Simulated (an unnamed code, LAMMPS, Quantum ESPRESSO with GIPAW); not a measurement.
# Separating shift and quadrupolar coupling in 27Al MQMAS of a model aluminosilicate glass

The model is an aluminosilicate glass of 29 atoms, Si3Al4Sr2K4O16, relaxed by DFT; shifts by GIPAW (PBE, against aqueous Al3+), field gradients by PAW. The triple-quantum MAS spectrum is simulated at 20 T (222.1 MHz, spin 5/2), sheared, with both axes in ppm so that δ_F1 = δ_iso − (10/17) δ_QIS and the centre of gravity δ_F2 = δ_iso + δ_QIS.

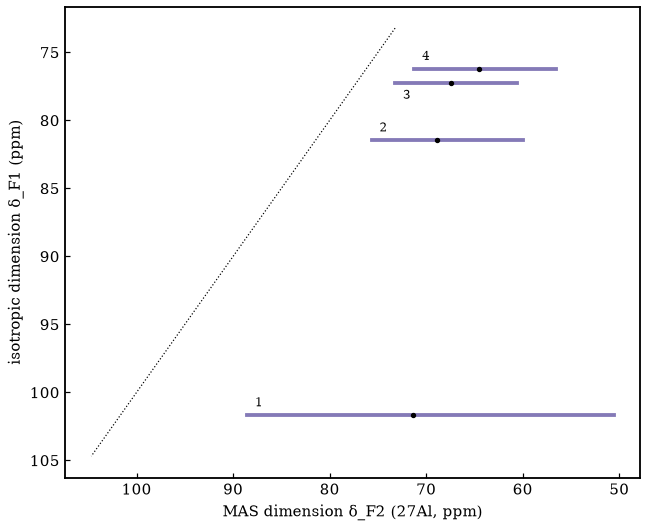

Each bar is the ridge of one atom, or of like atoms, drawn over its width; the dot is its centre of gravity, and the dotted line is δ_F1 = δ_F2.

| ridge | atoms | δ_F1 (ppm) | δ_F2 (ppm) |
| --- | --- | --- | --- |
| 1 | 1 | 101.70 | 71.38 |
| 2 | 1 | 81.48 | 68.89 |
| 3 | 1 | 77.29 | 67.39 |
| 4 | 1 | 76.22 | 64.49 |

**Question.** Find δ_iso and P_Q for each ridge.

δ_iso = (17 δ_F1 + 10 δ_F2) / 27 and δ_QIS = (17/27)(δ_F2 − δ_F1) = −6000 (P_Q/ν0)² ppm, with P_Q = |C_Q| (1 + η²/3)^½.

| ridge | δ_iso (ppm) | P_Q (MHz) | surroundings in the model | mean bond (Å) | bridge angle (°) |
| --- | --- | --- | --- | --- | --- |
| 1 | 90.5 | 12.52 | Al[4] | 1.793 | 127 |
| 2 | 76.8 | 8.07 | Al[4] | 1.803 | 125 |
| 3 | 73.6 | 7.16 | Al[4] | 1.774 | 137 |
| 4 | 71.9 | 7.79 | Al[4] | 1.770 | 135 |

The last columns come from the model and can't be read from the spectrum alone. Sites with P_Q over about 8 MHz are hard to excite and would be weak in a measured spectrum. The shares of structural units belong to this one small cell, cooled at 20 K/ps, and are not those of a real glass; strain and the lack of motion tend to raise C_Q of tetrahedral and modifier sites. Non-bridging oxygen on aluminium is rare in real glasses unless modifiers are in large excess, and a fast quench makes more of it. In tests on four oxide crystals this set-up gave field gradients 4 to 9 % above those of a second PAW code at oxygen, and 6 % below at Al in corundum. The k mesh (2×2×2, shifted) is coarse and was not converged for this cell. The reference line of 27Al has a scatter of 4.0 ppm.

Measured cost of this study's runs, whether or not they are used above (PBE, K4Sr2Al4Si3O16, 29 atoms, k-mesh 2×2×2), on shared hosts:

| program | run | cutoff | hardware | wall time |
| --- | --- | --- | --- | --- |
| unnamed code | SCF and fields at the nuclei | 420 eV | 4 threads of Arm Neoverse V1 | 18 s |

Each time is that of one step. Some steps read the files of earlier runs, which need not all be listed here.

[Hosts, paths, dates, database ids (printed as entryN), source tags and the programs' standing remarks are cut or masked in the printed files.]

[Where a shifted k mesh is named, it is that of the shielding runs; field gradients and relaxations by the unnamed code can have run on the unshifted mesh.]

[This study's Quantum ESPRESSO runs used a patched development version (8.0dev).]
